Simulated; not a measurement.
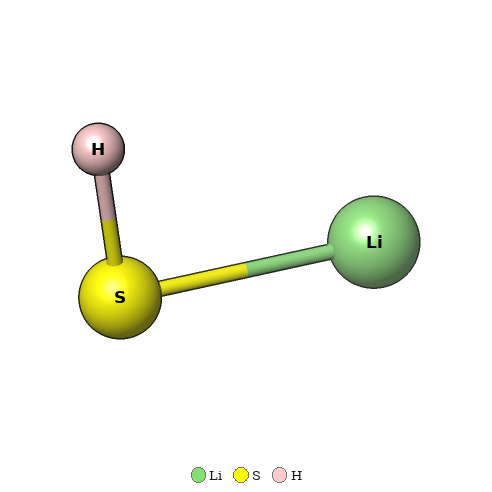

Starting geometry of the run.

Input file:

```yaml
crystal:
  periodic: [false, false, false]
  atoms:
    - {symbol: Li, position_ang: [1.027913, -1.072609, 0.438332]}
    - {symbol: S, position_ang: [-0.698646, -0.121679, -0.393049]}
    - {symbol: H, position_ang: [-0.340167, 1.129488, -0.058583]}
basis:
  gaussian: {orbitals: def2-SVP}
hamiltonian: {xc: {name: revPBE}, dispersion: d3bj}
md: {timestep: 0.5 fs, n_steps: 20, ensemble: nvt_nose_hoover, temperature: 1500, initial_velocities: maxwell_boltzmann, seed: 75}
```

It was started with:

```sh
dft run in.yaml --threads 2 --pin off --events-out ev --progress --plain --max-ram 32768MiB --backend cpu
```

What the program printed (its end):

```
mean field -11051.50492264 eV, -406.1353149281 hartree, gradient 7.5e-5 eV, S^2 0.000000; 0 other end points of the search recorded, 0 dependent functions left out
the calculation of the forces begins
reference -11051.50502371 eV, -406.1353186422 hartree; 10, 10 occupied and 22, 22 virtual orbitals, 367 factors
367 factors; integrals over basis functions are off by at most 3.1e-4 eV
mean field -11051.50492264 eV, -406.1353149281 hartree, gradient 7.5e-5 eV, S^2 0.000000; 1 other end points of the search recorded, 0 dependent functions left out
the calculation of the forces begins
reference -11051.50502371 eV, -406.1353186421 hartree; 10, 10 occupied and 22, 22 virtual orbitals, 367 factors
md step    20: t =    10.00 fs  T =   718.5 K  F+E_penalty+E_count = -11051.59112369 eV  E_kin = 0.092871 eV  conserved = -11051.49842045 eV  (23 SCF iters, 3 dispersion substeps)
Total energy: -11051.59122475 eV, -406.1384864721 hartree
Atom 0 at     1.074265    -1.144080     0.455519 Å, force    -0.363355     0.406725    -0.151881 eV/Å
Atom 1 at    -0.696805    -0.108799    -0.390610 Å, force     0.115828    -1.226311    -0.074111 eV/Å
Atom 2 at    -0.717853     1.211917    -0.254480 Å, force     0.247527     0.819585     0.225993 eV/Å
Dipole moment:     1.086700    -0.550320     0.528658 e Å
```

Self-consistency was reached.

Run time: the calculation behind this (3 atoms in its input) took 8 s on 2 threads of AMD EPYC 7R13. The host was shared, and the program was a development build.
